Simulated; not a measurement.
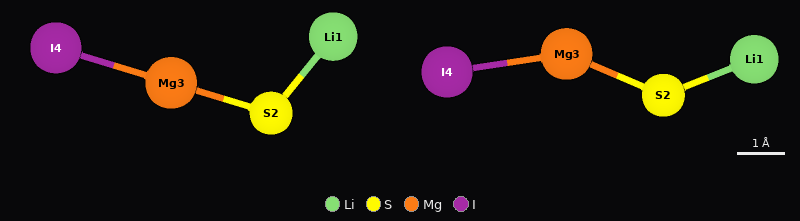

Two geometries of LiMgSI, drawn at one scale. One is the start of a relaxation, the other its converged end. The picture is a ball-and-stick view, seen face on.

Method: RKS BLYP-D4/def2-SVP. (no spin polarisation; force threshold 0.015 eV/Å; at most 40 steps)

Q: Which one is relaxed?

A: The left one is the relaxed one. The run prepares an end point of a later path (torsion) calculation, from a guessed geometry. The energy falls by 18.9 kJ/mol in 6 geometry steps. The largest force component goes from 0.45 to 0.0036 eV/Å. The largest move after the best rigid fit is that of Li1, 0.67 Å. By element the largest moves are Li 0.67 Å, Mg 0.63 Å, I 0.55 Å, S 0.42 Å. Some distances before and after: S2–Mg3 2.272 → 2.255 Å, Li1–S2 2.114 → 2.129 Å, Mg3–I4 2.615 → 2.602 Å. Among the angles between lasting bonds that change: S2–Mg3–I4 148.5° → 179.9°, Li1–S2–Mg3 135.6° → 112.6°.

Cost: the BLYP-D4/def2-SVP relaxation behind this (4 atoms in its input) needed 64 s of wall time on one thread of Intel Xeon at 2.5 GHz (Skylake/Cascade Lake), with a peak memory of 0.15 GiB. The host was shared, so the time is rough. The program was a development build.
